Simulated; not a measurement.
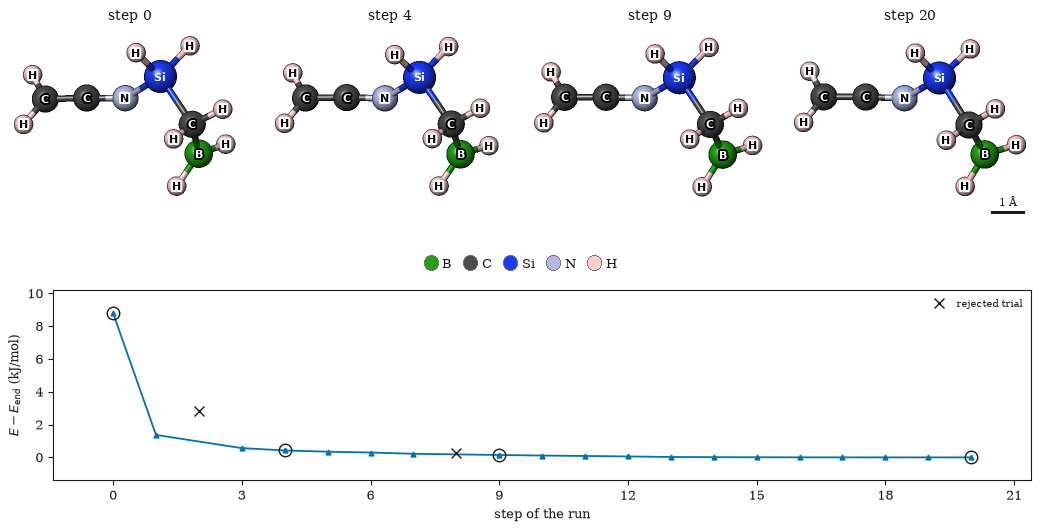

Frames of a relaxation of C3H8BNSi, marked on the history of the run. Style: ball-and-stick. Shown at a tilt.

The start comes from PBE-D4/def2-SVP.

Method: RKS PBE0-D4/def2-TZVP.

Input
```yaml
crystal:
  periodic: [false, false, false]
  atoms:
    - {symbol: B, position_ang: [-0.088726, -2.216768, 0.119521]}
    - {symbol: C, position_ang: [1.234370, -1.525577, 0.555496]}
    - {symbol: Si, position_ang: [1.203062, 0.105996, -0.405168]}
    - {symbol: N, position_ang: [-0.493763, 0.603236, -0.467659]}
    - {symbol: C, position_ang: [-1.183046, 1.582536, -0.210584]}
    - {symbol: C, position_ang: [-1.983756, 2.608227, 0.047211]}
    - {symbol: H, position_ang: [-1.064832, -2.225467, 0.845487]}
    - {symbol: H, position_ang: [-0.170259, -2.742572, -0.977824]}
    - {symbol: H, position_ang: [1.327094, -1.298815, 1.636942]}
    - {symbol: H, position_ang: [2.152172, -2.029653, 0.181067]}
    - {symbol: H, position_ang: [1.612728, -0.112812, -1.830904]}
    - {symbol: H, position_ang: [2.087197, 1.152117, 0.228378]}
    - {symbol: H, position_ang: [-2.205876, 3.348981, -0.734261]}
    - {symbol: H, position_ang: [-2.439365, 2.721270, 1.041199]}
basis:
  gaussian: {orbitals: def2-TZVP}
hamiltonian: {xc: pbe0, dispersion: d4}
relax: {f_tol: 0.005, max_steps: 150}
```

Launched with:
```bash
dft run in.yaml --threads 4 --pin off --events-out ev --progress --plain --max-ram 10444MiB
```

Describe the path.

Over 18 accepted moves (20 points after the start) the energy falls by 8.80 kJ/mol. The largest force component goes from 1.1 to 0.0016 eV/Å. The line search rejected the trial steps at points 2, 8 of the run, counted from 0. H8 moves most after the best rigid fit: 0.42 Å. By element the largest moves are H 0.42 Å, B 0.19 Å, Si 0.15 Å, C 0.15 Å, N 0.13 Å. Some distances before and after: Si3–N4 1.769 → 1.742 Å, B1–H7 1.217 → 1.196 Å, Si3–H12 1.509 → 1.489 Å, C6–H13 1.099 → 1.081 Å. Bond angles that change, for instance: Si3–N4–C5 139.2° → 134.5°, B1–C2–Si3 103.1° → 107.3°, C2–Si3–N4 106.0° → 108.3°. The run took 100 s on 4 threads of Arm Neoverse V1, on a shared host. From step 0 to 4: H8 moves most (0.14 Å), energy −8.37 kJ/mol. From step 4 to 9: H8 moves most (0.13 Å), energy −0.28 kJ/mol. From step 9 to 20: H8 moves most (0.16 Å), energy −0.15 kJ/mol.
